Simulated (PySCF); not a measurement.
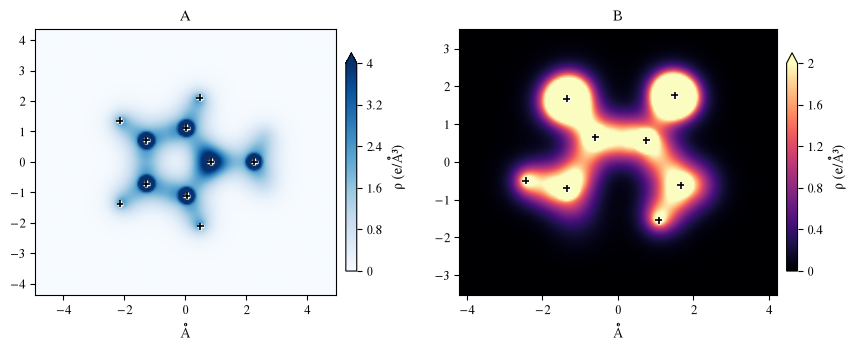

The total electron density of 2 systems, each on a plane through atoms (crosses mark nuclei in the plane).

All numbers below come from PBE0/def2-SVPD, SCF density, gas phase in PySCF.

System 1: C4H4F3O (charge −1), the plane of atoms C4, C6 and H12. Geometry: GFN2-xTB.

```xyz
12

C    -1.4329   -0.5847    0.2249
C    -0.7442    0.6844   -0.1589
F    -1.6752    1.7046   -0.4014
C     0.5756    0.9647   -0.2959
O     1.1485    2.0436   -0.6215
C     1.5480   -0.2045   -0.0150
F     1.3822   -1.3025   -0.8279
F     1.4779   -0.7218    1.2583
H    -2.1091   -0.9167   -0.5705
H    -2.0350   -0.4429    1.1292
H    -0.7136   -1.3732    0.4129
H     2.5789    0.1483   -0.1603
```

System 2: C5H7N (SMILES Cn1cccc1), the plane of atoms C4, C5 and C6. Geometry: PBE0-D3(BJ)/def2-SVP.

```yaml
atoms:
  - { symbol: C, position_ang: [1.7161, 0.5506, 0.3603] }
  - { symbol: N, position_ang: [0.2826, 0.5442, 0.2388] }
  - { symbol: C, position_ang: [-0.5010, -0.5763, 0.1808] }
  - { symbol: C, position_ang: [-1.8061, -0.1839, -0.0318] }
  - { symbol: C, position_ang: [-1.8076, 1.2344, -0.1115] }
  - { symbol: C, position_ang: [-0.5030, 1.6497, 0.0555] }
  - { symbol: H, position_ang: [2.0470, 1.5049, 0.7919] }
  - { symbol: H, position_ang: [2.2124, 0.4178, -0.6155] }
  - { symbol: H, position_ang: [2.0410, -0.2575, 1.0308] }
  - { symbol: H, position_ang: [-0.0658, -1.5667, 0.3000] }
  - { symbol: H, position_ang: [-2.6666, -0.8457, -0.1092] }
  - { symbol: H, position_ang: [-2.6686, 1.8824, -0.2632] }
  - { symbol: H, position_ang: [-0.0692, 2.6479, 0.0625] }
```

Which map belongs to which system?

Panel A is system 2, C5H7N: the plane holds C, N and H. C–N (1.37 Å): ρ at the midpoint is about 2.3 e/Å³. Panel B is system 1, C4H4F3O: the plane holds C, F, O and H. C–O (1.26 Å): the density is about 2.9 e/Å³ at the midpoint.

Of two timed runs behind this (TDDFT PBE0/def2-SVPD; inputs of 12 to 13 atoms), the shorter took 14 s of wall time and the longer 42 s, on one thread of AMD EPYC 7B13 or AMD EPYC 9R45. The hosts were shared with other jobs.
